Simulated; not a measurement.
# Electron transmission: Sb chain with an Au atom on top of one atom

The transmission of a Sb chain with an Au atom on top of one atom, at zero bias (PBE). The grey steps count the channels that the perfect lead has open at each energy, the most that could pass. The atoms stand where they were built, without relaxation. Spin–orbit coupling is left out. Both spins are treated alike.

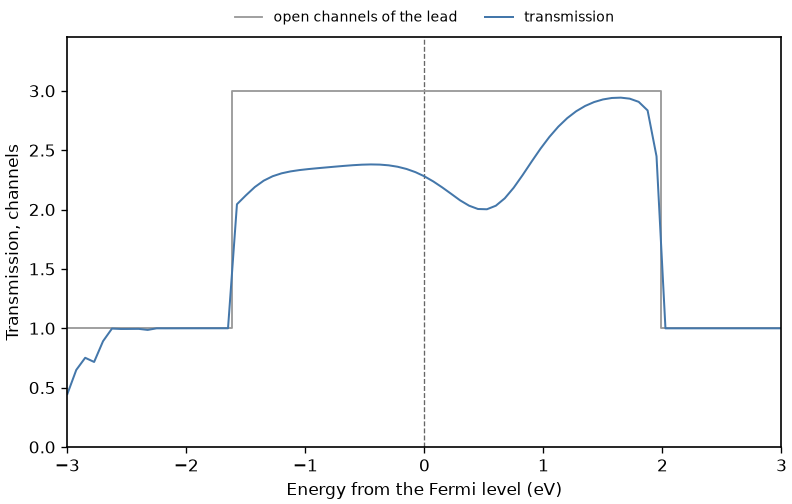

At the Fermi level the lead offers three channels for each spin, of which 2.28 get through. That makes a conductance of 2.28 G₀ (G₀ = 2e²/h). From −2.6 to −1.6 eV over 95 % of what the lead offers passes. The leads are straight, evenly spaced chains, which a free chain of such atoms needn't be.

Values given without a source come from calculations.

Measured cost: 46 min on 2 threads of Arm Neoverse N1, shared host (SCF and transmission, PBE, Sb9Au, 10 atoms, k-mesh 1×1×3, cutoff 420 eV).
